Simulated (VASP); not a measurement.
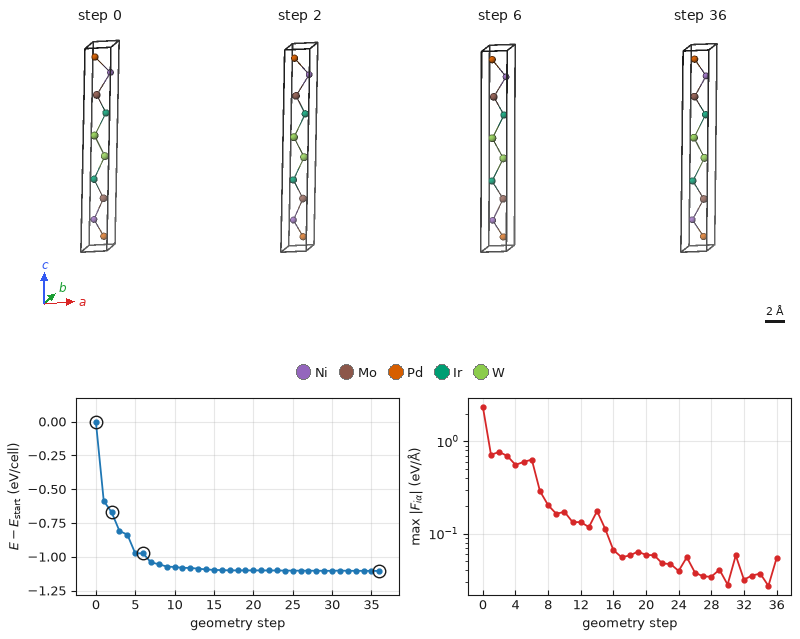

Frames of a relaxation of a crystal of NiMoIrPdW (a generated structure, set up in P1), marked on the history of the run. The picture is a ball-and-stick view of the cell of the calculation, reduced to other axes, seen from a free direction. Lengths and directions refer to the drawn axes.

The run lets cell and atoms move.

Theory: Kohn-Sham DFT of a periodic cell, PBE, VASP PAW PBE potentials, recommended (VASP).

Input file:
```
PREC = Normal
ENCUT = 520
EDIFF = 1E-5
ISMEAR = 0
SIGMA = 0.15
LREAL = Auto
LASPH = T
NELM = 80
ALGO = Fast
ISIF = 3
LWAVE = F
LCHARG = F
GGA = PE
IBRION = 2
NSW = 110
EDIFFG = -0.03
ISYM = 0
KPAR = 4
```

Run as
```bash
cat potpaw_PBE.64/Ni/POTCAR potpaw_PBE.64/Mo_sv/POTCAR potpaw_PBE.64/Pd/POTCAR potpaw_PBE.64/Ir/POTCAR potpaw_PBE.64/W_sv/POTCAR > POTCAR
mpirun -np 4 vasp_std > vasp.out
```

**What happens along the run?**

The run was cut off at its time limit before the relaxation converged, so the last structure is only a point on the way. The atom that moves furthest relative to the cell is a Ni atom (0.29 Å in a general direction near −a). Largest moves by element: Ni 0.29 Å, Mo 0.21 Å, Pd 0.17 Å, W 0.16 Å, Ir 0.16 Å. The drawn cell changes as follows: a 2.799 → 2.773 Å (−0.9 %), b 2.814 → 2.771 Å (−1.5 %), c 22.187 → 22.002 Å (−0.8 %), α 88.2° → 90.0°, β 88.9° → 90.1°, γ 60.2° → 60.0°; the volume changes by −3.5 %. Some distances before and after: Ni–Pd 2.341 → 2.634 Å, Mo–Ni 2.829 → 2.551 Å, Ir–Mo 3.035 → 2.759 Å, Ir–W 2.499 → 2.757 Å. The space group stays P1 (No. 1). The energy falls by 1.104 eV per cell of the calculation in 36 geometry steps. The largest force component goes from 2.4 to 0.054 eV/Å. The pressure goes from −4.68 to 0.24 GPa. From step 0 to 2: a W atom moves most (0.10 Å), volume −4.7 %, energy −0.670 eV per cell of the calculation. From step 2 to 6: a Mo atom moves most (0.12 Å), volume +1.4 %, energy −0.304 eV per cell of the calculation. From step 6 to 36: a Ni atom moves most (0.17 Å), energy −0.130 eV per cell of the calculation.

```tsv
step	E − E(0), meV/atom	largest force component, eV/Å	pressure, GPa	volume, Å³/atom
0	0.00	2.3726	-4.68	15.165
1	-58.66	0.7147	9.24	14.201
2	-67.02	0.7674	4.75	14.445
3	-80.92	0.6940	-6.19	15.055
4	-83.56	0.5559	-3.36	14.874
5	-97.42	0.5978	0.33	14.663
6	-97.45	0.6341	0.47	14.653
7	-104.12	0.2887	-0.13	14.679
8	-105.46	0.2036	-0.25	14.696
9	-107.21	0.1639	0.28	14.653
10	-107.50	0.1723	0.71	14.629
11	-108.14	0.1333	-1.15	14.752
13	-108.78	0.1177	-0.91	14.713
14	-109.33	0.1754	-0.27	14.679
15	-109.68	0.1123	0.10	14.653
17	-110.03	0.0555	0.10	14.655
18	-110.04	0.0579	0.00	14.667
20	-110.04	0.0587	-0.28	14.669
21	-110.05	0.0583	-0.38	14.668
22	-110.11	0.0475	0.39	14.636
24	-110.18	0.0394	0.27	14.647
25	-110.21	0.0554	0.19	14.655
26	-110.25	0.0378	-0.07	14.669
28	-110.30	0.0341	-0.40	14.676
29	-110.34	0.0407	-0.13	14.655
31	-110.16	0.0580	1.26	14.584
32	-110.34	0.0317	0.62	14.622
33	-110.35	0.0352	0.66	14.628
35	-110.39	0.0271	0.40	14.635
36	-110.44	0.0542	0.24	14.641
```

Limits of the set-up: an element that often carries a moment was run without spin polarisation.

Run time: the PBE cell relaxation behind this (10 atoms in its input) was stopped at its time limit after 54 min of wall time on 4 MPI ranks of Intel Xeon Platinum 8488C (Sapphire Rapids). The host was shared, so the time is rough.
